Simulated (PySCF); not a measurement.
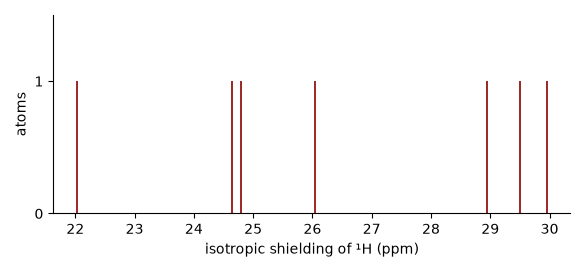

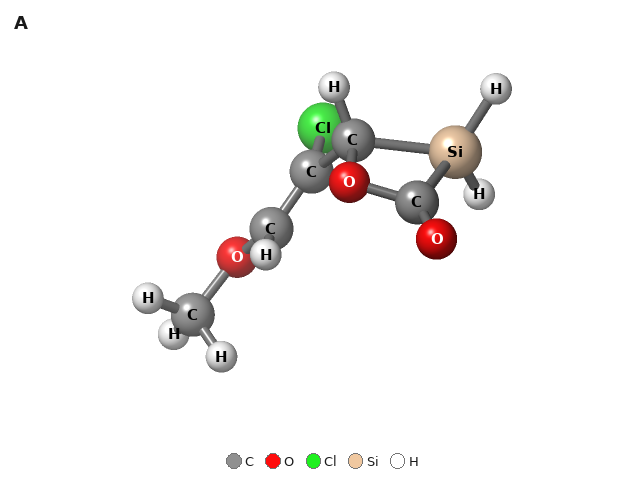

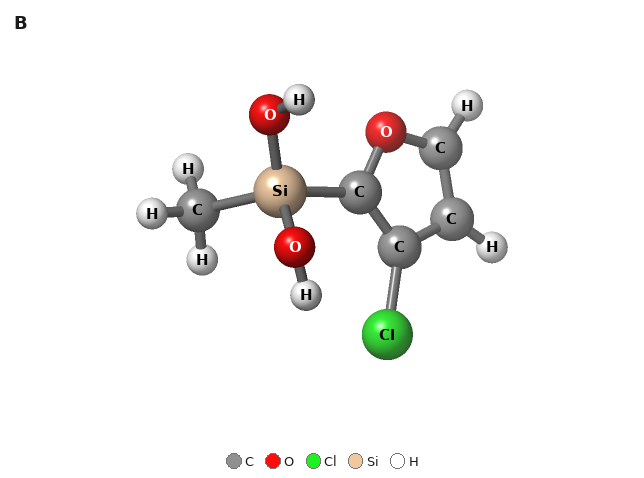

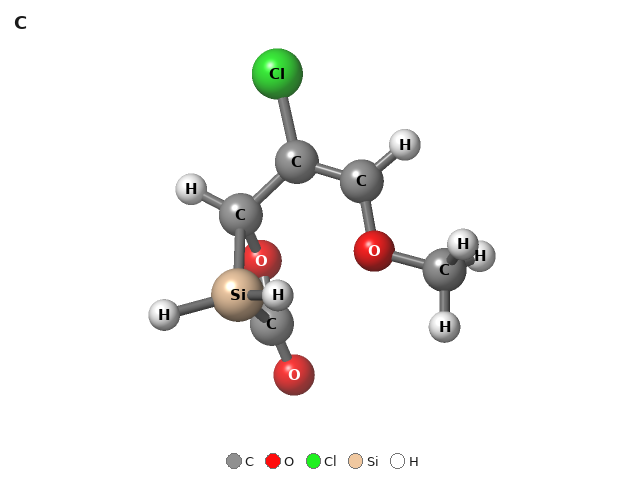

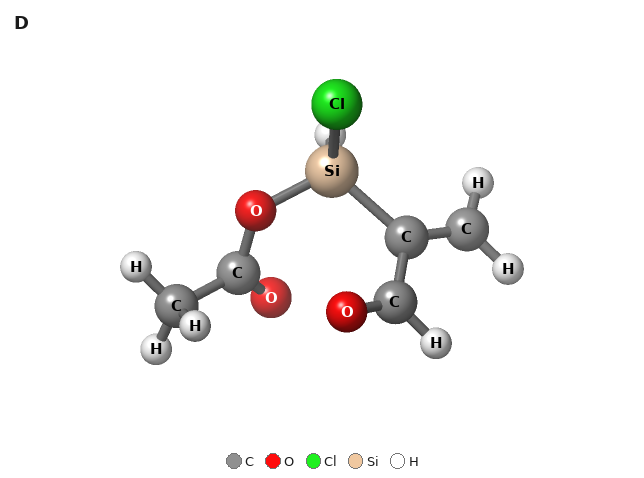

The sticks are computed shieldings of one of the molecules, for one fixed geometry (GFN2-xTB) with near-equal lines merged to their mean. Low shielding means a high chemical shift. Method: GIAO PBE0/pcSseg-1 NMR shielding, non-relativistic, gas phase (PySCF 2.14.0).

> Match the spectrum to a structure.

D, `C=C(C=O)[Si@H](Cl)OC(C)=O`. Its 7 H atoms give lines at 22.02, 24.64, 24.79, 26.05, 28.94, 29.50, 29.95 ppm.

The geometry is semi-empirical. Around Si such bond lengths and angles can be off by a tenth of an ångström or more and by several degrees, and values that hang on the shape move with them.

Timing: 4 timed runs behind this (PBE0/pcSseg-1 NMR shielding; inputs of 17 atoms) needed 80 to 84 s of wall time each, on one thread of Arm Neoverse N1. The hosts were shared with other jobs, which can slow a run.
